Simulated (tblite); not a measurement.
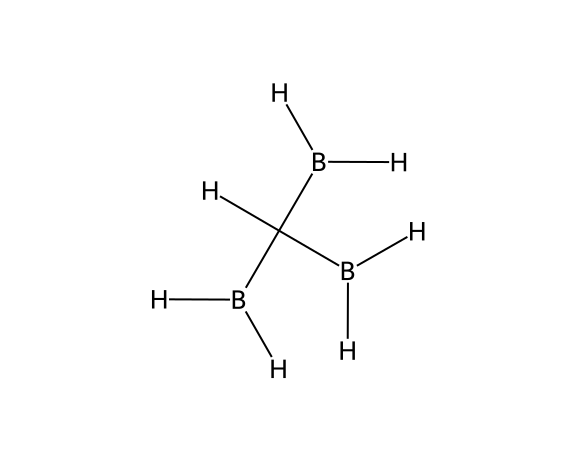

Structural formula above. The geometry was computed by an optimisation with GFN2-xTB. A GFN2-xTB frequency run at this geometry shows a minimum.

What does the molecule look like in three dimensions?

The molecule is CH₇B₃. As SMILES it reads `BC(B)B`. It has no ring. Among its groups: B–H bond. This geometry has C3v symmetry. Coordination: 3 B trigonal planar; 1 C tetrahedral.

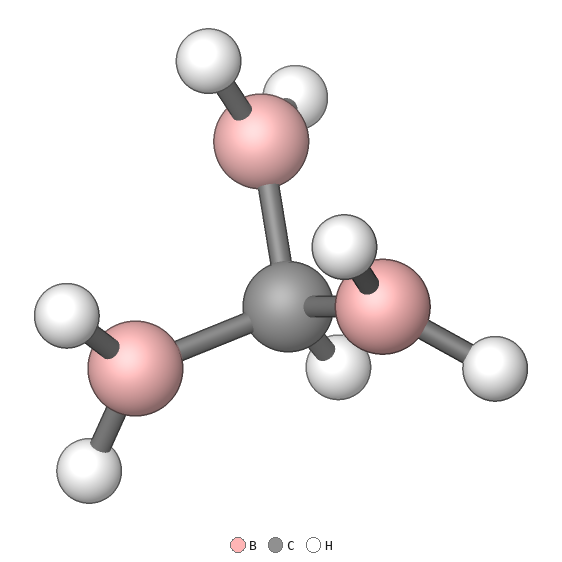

Time and hardware: the GFN2-xTB harmonic vibrations run behind this (11 atoms in its input) took 0.11 s of wall time on one thread of Arm Neoverse V2, with a peak memory of 0.18 GiB. The host was shared with other jobs.
